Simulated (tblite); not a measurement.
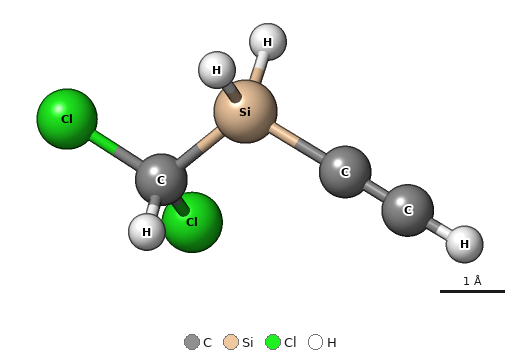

Figure 1. The input geometry (ball-and-stick view, seen at a tilt). Bond lengths as drawn: C–C 1.19 Å, C–Cl 1.77 to 1.78 Å, C–H 1.07 to 1.09 Å, C–Si 1.85 to 1.89 Å and H–Si 1.48 to 1.49 Å.

# Run report: C3H4Cl2Si, geometry relaxation (part 1 of 2)

The run: geometry relaxation of C3H4Cl2Si, SMILES C#C[SiH2]C(Cl)Cl. Method and program: GFN2-xTB geometry optimisation, gas phase (tblite 0.8.0).

It belongs to a series of runs on one base structure; here: H on Si replaced by CHCl2.

## The input
```
{"job": {"kind": "relax", "xc": "GFN2-xTB", "basis": "xTB"}, "charge": 0, "multiplicity": 1}
C     -1.453100     1.636800     1.884000
C     -0.993700     0.715900     1.277500
Si    -0.242200    -0.747600     0.352900
C      1.187600    -0.262200    -0.709900
Cl     1.926400    -1.730100    -1.400100
Cl     0.663500     0.824000    -2.007700
H     -1.886200     2.465200     2.410200
H      0.172100    -1.746200     1.369100
H     -1.325000    -1.394500    -0.447200
H      1.959500     0.243200    -0.122600
```

The first line tells a small driver script what to run in tblite; the rest is the geometry in Å.

Command:
```bash
OMP_NUM_THREADS=1 python <driver script> task.json out
```

## The program's output
```
step      E/eV     max force
  0    -522.39217    2.873
  1    -522.43471    4.037
  2    -522.52150    0.862
  3    -522.53463    0.459
  4    -522.54576    0.242
  5    -522.55068    0.193
  6    -522.55444    0.140
  7    -522.55614    0.095
  8    -522.55703    0.094
  9    -522.55772    0.087
 10    -522.55856    0.082
 11    -522.55949    0.099
 12    -522.56019    0.071
 13    -522.56059    0.050
 14    -522.56086    0.053
 15    -522.56109    0.038
 16    -522.56128    0.040
 17    -522.56146    0.044
 18    -522.56173    0.058
 19    -522.56222    0.085
 20    -522.56295    0.093
 21    -522.56360    0.065
 22    -522.56394    0.039
 23    -522.56412    0.035
 24    -522.56432    0.052
 25    -522.56469    0.076
 26    -522.56515    0.070
 27    -522.56551    0.053
 28    -522.56573    0.040
 29    -522.56592    0.044
 30    -522.56619    0.063
 31    -522.56653    0.060
 32    -522.56679    0.045
 33    -522.56691    0.026
 34    -522.56699    0.029
 35    -522.56708    0.036
 36    -522.56719    0.032
 37    -522.56728    0.022
 38    -522.56732    0.023
 39    -522.56736    0.019
 40    -522.56739    0.014
 41    -522.56744    0.016
 42    -522.56747    0.012
 43    -522.56748    0.007
```

## Trajectory as extended XYZ (Å, eV, eV/Å), 44 frames, from step=0 to step=43
```
10
Properties=species:S:1:pos:R:3:forces:R:3 step=0 energy=-522.39217
C    -1.4531    1.6368    1.8840   -0.6190   1.1810   0.7120
C    -0.9937    0.7159    1.2775    0.8540  -1.1670  -0.9300
Si   -0.2422   -0.7476    0.3529   -2.3740  -0.6550   1.4790
C     1.1876   -0.2622   -0.7099    1.0680   0.3780  -0.3940
Cl    1.9264   -1.7301   -1.4001    0.0400   0.0500  -0.0180
Cl    0.6635    0.8240   -2.0077    0.0700   0.1050  -0.0760
H    -1.8862    2.4652    2.4102    0.2840  -0.5610  -0.3240
H     0.1721   -1.7462    1.3691    0.1450   0.2870  -0.2110
H    -1.3250   -1.3945   -0.4472    0.4340   0.3430   0.0850
H     1.9595    0.2432   -0.1226    0.0990   0.0390  -0.3240
10
Properties=species:S:1:pos:R:3:forces:R:3 step=1 energy=-522.43471
C    -1.4620    1.6536    1.8941    1.5480  -3.0970  -2.0760
C    -0.9816    0.6993    1.2642   -1.2300   2.8130   1.7250
Si   -0.2761   -0.7569    0.3740   -0.8250  -0.5520   0.4180
C     1.2029   -0.2568   -0.7156   -0.1230  -0.0790   0.0980
Cl    1.9270   -1.7294   -1.4003    0.0620   0.0490  -0.0290
Cl    0.6645    0.8256   -2.0087    0.0930   0.0990  -0.0720
H    -1.8822    2.4572    2.4056   -0.1500   0.3050   0.2070
H     0.1742   -1.7421    1.3661    0.1600   0.1110  -0.0330
H    -1.3188   -1.3896   -0.4460    0.1470   0.1730  -0.0770
H     1.9609    0.2438   -0.1273    0.3180   0.1790  -0.1580
10
Properties=species:S:1:pos:R:3:forces:R:3 step=2 energy=-522.52150
C    -1.4535    1.6361    1.8817   -0.2420   0.4170   0.2350
C    -0.9851    0.7143    1.2715    0.2470  -0.2730  -0.2460
Si   -0.3048   -0.7678    0.3910   -0.0130   0.0560   0.0840
C     1.2113   -0.2541   -0.7182   -0.7340  -0.2860   0.3490
Cl    1.9279   -1.7285   -1.4008    0.0640   0.0500  -0.0300
Cl    0.6659    0.8274   -2.0101    0.1020   0.0750  -0.0490
H    -1.8810    2.4550    2.4046    0.1550  -0.2410  -0.1560
H     0.1769   -1.7386    1.3639    0.1750  -0.0370   0.1340
H    -1.3136   -1.3850   -0.4459   -0.1440   0.0130  -0.2500
H     1.9646    0.2457   -0.1316    0.3900   0.2270  -0.0730
10
Properties=species:S:1:pos:R:3:forces:R:3 step=3 energy=-522.53463
C    -1.4546    1.6375    1.8820   -0.0600   0.0710   0.0110
C    -0.9836    0.7144    1.2707    0.1240  -0.0420  -0.0900
Si   -0.3052   -0.7675    0.3921   -0.1210  -0.0480   0.1070
C     1.2015   -0.2580   -0.7135   -0.3070  -0.0660   0.3350
Cl    1.9288   -1.7278   -1.4012    0.0210   0.0700  -0.0050
Cl    0.6673    0.8284   -2.0108    0.0860   0.0320  -0.0030
H    -1.8793    2.4524    2.4029    0.0800  -0.1000  -0.0670
H     0.1793   -1.7390    1.3657    0.1550  -0.0170   0.1120
H    -1.3154   -1.3847   -0.4492   -0.1020   0.0360  -0.2000
H     1.9700    0.2488   -0.1326    0.1240   0.0650  -0.1990
10
Properties=species:S:1:pos:R:3:forces:R:3 step=4 energy=-522.54576
C    -1.4554    1.6373    1.8805    0.0500  -0.1300  -0.1140
C    -0.9801    0.7158    1.2690    0.0400   0.0630  -0.0020
Si   -0.3126   -0.7702    0.3980   -0.1120  -0.1470   0.0620
C     1.1890   -0.2614   -0.7021    0.0780   0.1050   0.1480
Cl    1.9300   -1.7254   -1.4016   -0.0530   0.1050   0.0490
Cl    0.6706    0.8301   -2.0114    0.0570  -0.0410   0.0890
H    -1.8760    2.4481    2.4001   -0.0030   0.0620   0.0290
H     0.1852   -1.7392    1.3694    0.1160  -0.0080   0.0950
H    -1.3185   -1.3829   -0.4564   -0.0750   0.0460  -0.1420
H     1.9766    0.2525   -0.1393   -0.0980  -0.0550  -0.2140
10
Properties=species:S:1:pos:R:3:forces:R:3 step=5 energy=-522.55068
C    -1.4557    1.6362    1.8785    0.0520  -0.1220  -0.1040
C    -0.9769    0.7166    1.2673    0.0100   0.0620   0.0170
Si   -0.3197   -0.7745    0.4030   -0.0330  -0.1640  -0.0050
C     1.1835   -0.2618   -0.6942    0.1470   0.1140   0.0090
Cl    1.9297   -1.7222   -1.4009   -0.0810   0.0980   0.0730
Cl    0.6735    0.8303   -2.0101    0.0250  -0.0600   0.1210
H    -1.8741    2.4464    2.3988   -0.0170   0.0940   0.0430
H     0.1905   -1.7393    1.3729    0.0860  -0.0090   0.0860
H    -1.3212   -1.3810   -0.4628   -0.0620   0.0430  -0.1080
H     1.9793    0.2540   -0.1462   -0.1270  -0.0580  -0.1330
10
Properties=species:S:1:pos:R:3:forces:R:3 step=6 energy=-522.55444
C    -1.4558    1.6347    1.8760    0.0200  -0.0450  -0.0490
C    -0.9733    0.7173    1.2654    0.0010   0.0120   0.0070
Si   -0.3260   -0.7812    0.4070    0.0440  -0.1210  -0.0550
C     1.1803   -0.2606   -0.6878    0.0900   0.0570  -0.0880
Cl    1.9280   -1.7177   -1.3990   -0.0780   0.0500   0.0710
Cl    0.6763    0.8295   -2.0069   -0.0190  -0.0390   0.1050
H    -1.8724    2.4461    2.3981    0.0000   0.0650   0.0170
H     0.1967   -1.7396    1.3777    0.0540  -0.0100   0.0680
H    -1.3248   -1.3786   -0.4704   -0.0410   0.0400  -0.0700
H     1.9800    0.2548   -0.1539   -0.0710  -0.0090  -0.0060
10
Properties=species:S:1:pos:R:3:forces:R:3 step=7 energy=-522.55614
C    -1.4558    1.6339    1.8743    0.0000   0.0040  -0.0150
C    -0.9714    0.7172    1.2643    0.0040  -0.0320  -0.0080
Si   -0.3278   -0.7863    0.4077    0.0570  -0.0580  -0.0500
C     1.1798   -0.2593   -0.6862    0.0140   0.0060  -0.0830
Cl    1.9257   -1.7148   -1.3967   -0.0530  -0.0050   0.0480
Cl    0.6772    0.8285   -2.0034   -0.0500   0.0020   0.0570
H    -1.8715    2.4470    2.3980    0.0230   0.0180  -0.0170
H     0.2006   -1.7401    1.3813    0.0350  -0.0050   0.0460
H    -1.3274   -1.3767   -0.4754   -0.0180   0.0390  -0.0450
H     1.9793    0.2552   -0.1575   -0.0120   0.0320   0.0660
10
Properties=species:S:1:pos:R:3:forces:R:3 step=8 energy=-522.55703
C    -1.4557    1.6335    1.8732   -0.0010   0.0150  -0.0060
C    -0.9704    0.7165    1.2636    0.0050  -0.0520  -0.0140
Si   -0.3271   -0.7897    0.4068    0.0360  -0.0090  -0.0210
C     1.1801   -0.2584   -0.6869   -0.0210  -0.0120  -0.0310
Cl    1.9236   -1.7135   -1.3947   -0.0260  -0.0440   0.0220
Cl    0.6766    0.8280   -2.0006   -0.0660   0.0350   0.0120
H    -1.8707    2.4479    2.3976    0.0400  -0.0170  -0.0410
H     0.2032   -1.7404    1.3840    0.0240   0.0030   0.0240
H    -1.3290   -1.3751   -0.4787    0.0020   0.0380  -0.0290
H     1.9784    0.2558   -0.1580    0.0090   0.0430   0.0830
10
Properties=species:S:1:pos:R:3:forces:R:3 step=9 energy=-522.55772
C    -1.4555    1.6330    1.8720    0.0080   0.0030  -0.0130
C    -0.9699    0.7153    1.2632    0.0020  -0.0530  -0.0120
Si   -0.3257   -0.7922    0.4056    0.0080   0.0200   0.0090
C     1.1803   -0.2578   -0.6880   -0.0260  -0.0090   0.0270
Cl    1.9215   -1.7135   -1.3929   -0.0060  -0.0600   0.0030
Cl    0.6747    0.8284   -1.9984   -0.0690   0.0510  -0.0160
H    -1.8694    2.4485    2.3967    0.0460  -0.0340  -0.0520
H     0.2053   -1.7406    1.3862    0.0150   0.0120   0.0020
H    -1.3301   -1.3733   -0.4814    0.0190   0.0370  -0.0160
H     1.9776    0.2569   -0.1567    0.0040   0.0340   0.0680
10
Properties=species:S:1:pos:R:3:forces:R:3 step=10 energy=-522.55856
C    -1.4547    1.6320    1.8699    0.0230  -0.0190  -0.0250
C    -0.9694    0.7130    1.2625   -0.0040  -0.0430  -0.0050
Si   -0.3240   -0.7950    0.4044   -0.0200   0.0370   0.0360
C     1.1804   -0.2570   -0.6887   -0.0200   0.0010   0.0790
Cl    1.9189   -1.7148   -1.3905    0.0090  -0.0540  -0.0120
Cl    0.6711    0.8298   -1.9960   -0.0590   0.0500  -0.0270
H    -1.8670    2.4485    2.3946    0.0450  -0.0380  -0.0550
H     0.2082   -1.7405    1.3890    0.0030   0.0210  -0.0230
H    -1.3310   -1.3702   -0.4850    0.0360   0.0330  -0.0010
H     1.9764    0.2588   -0.1539   -0.0130   0.0120   0.0330
10
Properties=species:S:1:pos:R:3:forces:R:3 step=11 energy=-522.55949
C    -1.4533    1.6304    1.8669    0.0360  -0.0360  -0.0330
C    -0.9687    0.7094    1.2617   -0.0120  -0.0280   0.0050
Si   -0.3227   -0.7981    0.4039   -0.0320   0.0360   0.0440
C     1.1801   -0.2560   -0.6881   -0.0120   0.0110   0.0980
Cl    1.9157   -1.7170   -1.3878    0.0130  -0.0200  -0.0160
Cl    0.6657    0.8323   -1.9933   -0.0360   0.0260  -0.0140
H    -1.8632    2.4479    2.3909    0.0350  -0.0250  -0.0480
H     0.2120   -1.7400    1.3919   -0.0100   0.0240  -0.0440
H    -1.3313   -1.3657   -0.4896    0.0490   0.0240   0.0140
H     1.9747    0.2613   -0.1502   -0.0310  -0.0130  -0.0070
10
Properties=species:S:1:pos:R:3:forces:R:3 step=12 energy=-522.56019
C    -1.4517    1.6286    1.8638    0.0350  -0.0320  -0.0260
C    -0.9682    0.7059    1.2609   -0.0160  -0.0150   0.0110
Si   -0.3226   -0.8003    0.4044   -0.0220   0.0190   0.0280
C     1.1792   -0.2551   -0.6860   -0.0100   0.0110   0.0690
Cl    1.9132   -1.7189   -1.3858    0.0060   0.0240  -0.0090
Cl    0.6607    0.8348   -1.9912   -0.0120  -0.0070   0.0160
H    -1.8593    2.4469    2.3869    0.0210  -0.0020  -0.0340
H     0.2151   -1.7391    1.3937   -0.0170   0.0170  -0.0480
H    -1.3307   -1.3615   -0.4933    0.0490   0.0110   0.0200
H     1.9731    0.2633   -0.1473   -0.0340  -0.0260  -0.0270
10
Properties=species:S:1:pos:R:3:forces:R:3 step=13 energy=-522.56059
C    -1.4503    1.6274    1.8618    0.0240  -0.0120  -0.0110
C    -0.9681    0.7035    1.2605   -0.0150  -0.0100   0.0110
Si   -0.3232   -0.8012    0.4054   -0.0020   0.0000   0.0060
C     1.1782   -0.2546   -0.6836   -0.0120   0.0040   0.0220
Cl    1.9120   -1.7194   -1.3848   -0.0030   0.0500   0.0010
Cl    0.6578    0.8360   -1.9897   -0.0010  -0.0280   0.0390
H    -1.8566    2.4461    2.3839    0.0110   0.0160  -0.0230
H     0.2166   -1.7383    1.3938   -0.0160   0.0020  -0.0370
H    -1.3295   -1.3589   -0.4951    0.0370  -0.0010   0.0150
H     1.9719    0.2641   -0.1461   -0.0220  -0.0210  -0.0220
10
Properties=species:S:1:pos:R:3:forces:R:3 step=14 energy=-522.56086
C    -1.4491    1.6266    1.8606    0.0120   0.0090   0.0020
C    -0.9683    0.7018    1.2604   -0.0120  -0.0080   0.0100
Si   -0.3236   -0.8015    0.4061    0.0100  -0.0110  -0.0090
C     1.1772   -0.2543   -0.6816   -0.0130  -0.0030  -0.0120
Cl    1.9114   -1.7188   -1.3844   -0.0060   0.0520   0.0050
Cl    0.6561    0.8362   -1.9881   -0.0010  -0.0300   0.0440
H    -1.8548    2.4459    2.3817    0.0060   0.0260  -0.0150
H     0.2170   -1.7378    1.3930   -0.0110  -0.0140  -0.0210
H    -1.3280   -1.3575   -0.4957    0.0210  -0.0120   0.0040
H     1.9709    0.2642   -0.1459   -0.0060  -0.0100  -0.0060
10
Properties=species:S:1:pos:R:3:forces:R:3 step=15 energy=-522.56109
C    -1.4478    1.6262    1.8597    0.0020   0.0250   0.0120
C    -0.9687    0.7001    1.2606   -0.0080  -0.0060   0.0080
Si   -0.3236   -0.8019    0.4065    0.0110  -0.0150  -0.0130
C     1.1761   -0.2541   -0.6802   -0.0090  -0.0060  -0.0280
Cl    1.9107   -1.7172   -1.3839   -0.0020   0.0380   0.0010
Cl    0.6546    0.8358   -1.9860   -0.0080  -0.0180   0.0330
H    -1.8531    2.4462    2.3795    0.0040   0.0310  -0.0110
H     0.2171   -1.7378    1.3919   -0.0030  -0.0300  -0.0050
H    -1.3263   -1.3567   -0.4962    0.0050  -0.0220  -0.0090
H     1.9699    0.2641   -0.1457    0.0090   0.0030   0.0110
10
Properties=species:S:1:pos:R:3:forces:R:3 step=16 energy=-522.56128
C    -1.4466    1.6262    1.8590   -0.0030   0.0290   0.0130
C    -0.9692    0.6985    1.2609   -0.0060  -0.0020   0.0080
Si   -0.3232   -0.8025    0.4065    0.0020  -0.0130  -0.0050
C     1.1752   -0.2540   -0.6793   -0.0010  -0.0040  -0.0200
Cl    1.9101   -1.7153   -1.3835    0.0080   0.0150  -0.0080
Cl    0.6530    0.8352   -1.9836   -0.0170   0.0010   0.0120
H    -1.8516    2.4472    2.3774    0.0040   0.0310  -0.0090
H     0.2171   -1.7383    1.3909    0.0020  -0.0400   0.0060
H    -1.3248   -1.3563   -0.4967   -0.0070  -0.0290  -0.0180
H     1.9690    0.2639   -0.1453    0.0160   0.0110   0.0200
10
Properties=species:S:1:pos:R:3:forces:R:3 step=17 energy=-522.56146
C    -1.4454    1.6265    1.8584   -0.0020   0.0240   0.0090
C    -0.9700    0.6971    1.2615   -0.0040   0.0030   0.0090
Si   -0.3228   -0.8033    0.4064   -0.0110  -0.0090   0.0080
C     1.1745   -0.2538   -0.6789    0.0090   0.0020   0.0010
Cl    1.9096   -1.7134   -1.3832    0.0180  -0.0080  -0.0180
Cl    0.6510    0.8348   -1.9811   -0.0240   0.0210  -0.0090
H    -1.8501    2.4488    2.3752    0.0050   0.0280  -0.0090
H     0.2173   -1.7396    1.3901    0.0040  -0.0430   0.0090
H    -1.3235   -1.3565   -0.4977   -0.0120  -0.0320  -0.0210
H     1.9682    0.2640   -0.1445    0.0160   0.0140   0.0210
10
Properties=species:S:1:pos:R:3:forces:R:3 step=18 energy=-522.56173
C    -1.4436    1.6273    1.8576    0.0010   0.0120  -0.0020
C    -0.9711    0.6950    1.2625   -0.0030   0.0100   0.0100
Si   -0.3224   -0.8048    0.4064   -0.0260  -0.0060   0.0240
C     1.1737   -0.2533   -0.6781    0.0190   0.0100   0.0310
Cl    1.9093   -1.7108   -1.3832    0.0300  -0.0310  -0.0290
Cl    0.6476    0.8346   -1.9775   -0.0290   0.0410  -0.0300
H    -1.8477    2.4517    2.3718    0.0070   0.0240  -0.0080
H     0.2176   -1.7423    1.3891    0.0030  -0.0410   0.0080
H    -1.3218   -1.3572   -0.4995   -0.0130  -0.0320  -0.0200
H     1.9673    0.2644   -0.1429    0.0100   0.0140   0.0160
10
Properties=species:S:1:pos:R:3:forces:R:3 step=19 energy=-522.56222
C    -1.4402    1.6292    1.8560    0.0050  -0.0090  -0.0190
C    -0.9733    0.6914    1.2646    0.0000   0.0190   0.0120
Si   -0.3225   -0.8078    0.4072   -0.0410  -0.0040   0.0410
C     1.1726   -0.2524   -0.6760    0.0290   0.0190   0.0660
Cl    1.9093   -1.7063   -1.3837    0.0420  -0.0540  -0.0400
Cl    0.6405    0.8350   -1.9714   -0.0300   0.0620  -0.0490
H    -1.8430    2.4576    2.3651    0.0110   0.0160  -0.0060
H     0.2182   -1.7482    1.3873   -0.0020  -0.0340   0.0040
H    -1.3187   -1.3594   -0.5034   -0.0120  -0.0290  -0.0110
H     1.9661    0.2655   -0.1396   -0.0030   0.0130   0.0030
10
Properties=species:S:1:pos:R:3:forces:R:3 step=20 energy=-522.56295
C    -1.4349    1.6324    1.8534    0.0070  -0.0330  -0.0410
C    -0.9767    0.6860    1.2682    0.0050   0.0290   0.0140
Si   -0.3237   -0.8128    0.4093   -0.0460  -0.0050   0.0480
C     1.1709   -0.2509   -0.6716    0.0310   0.0230   0.0850
Cl    1.9102   -1.6996   -1.3854    0.0470  -0.0610  -0.0430
Cl    0.6290    0.8367   -1.9624   -0.0210   0.0720  -0.0520
H    -1.8352    2.4673    2.3542    0.0170   0.0030  -0.0040
H     0.2190   -1.7584    1.3844   -0.0130  -0.0190  -0.0010
H    -1.3140   -1.3635   -0.5096   -0.0080  -0.0210   0.0070
H     1.9644    0.2676   -0.1344   -0.0200   0.0120  -0.0130
10
Properties=species:S:1:pos:R:3:forces:R:3 step=21 energy=-522.56360
C    -1.4300    1.6355    1.8506    0.0010  -0.0370  -0.0480
C    -0.9798    0.6813    1.2718    0.0130   0.0240   0.0080
Si   -0.3260   -0.8178    0.4123   -0.0290  -0.0070   0.0330
C     1.1694   -0.2493   -0.6663    0.0190   0.0150   0.0600
Cl    1.9121   -1.6938   -1.3879    0.0360  -0.0390  -0.0280
Cl    0.6178    0.8394   -1.9544   -0.0030   0.0570  -0.0260
H    -1.8274    2.4767    2.3437    0.0220  -0.0080  -0.0020
H     0.2195   -1.7689    1.3815   -0.0240  -0.0070  -0.0010
H    -1.3096   -1.3683   -0.5154   -0.0060  -0.0120   0.0260
H     1.9629    0.2700   -0.1297   -0.0310   0.0120  -0.0210
10
Properties=species:S:1:pos:R:3:forces:R:3 step=22 energy=-522.56394
C    -1.4282    1.6368    1.8490   -0.0100  -0.0140  -0.0350
C    -0.9807    0.6797    1.2734    0.0240   0.0000  -0.0070
Si   -0.3280   -0.8201    0.4145   -0.0030  -0.0080   0.0090
C     1.1688   -0.2486   -0.6631    0.0010   0.0020   0.0130
Cl    1.9139   -1.6918   -1.3898    0.0170  -0.0060  -0.0090
Cl    0.6132    0.8415   -1.9516    0.0120   0.0320   0.0070
H    -1.8237    2.4806    2.3391    0.0220  -0.0080   0.0000
H     0.2191   -1.7738    1.3802   -0.0270  -0.0040   0.0040
H    -1.3079   -1.3710   -0.5173   -0.0080  -0.0080   0.0330
H     1.9623    0.2714   -0.1281   -0.0270   0.0150  -0.0160
```

Time and hardware: the GFN2-xTB geometry optimisation behind this (10 atoms in its input) took 0.86 s of wall time on one thread of Intel Xeon at 2.5 GHz, with a peak memory of 0.18 GiB. The host was shared with other jobs, which can slow a run.
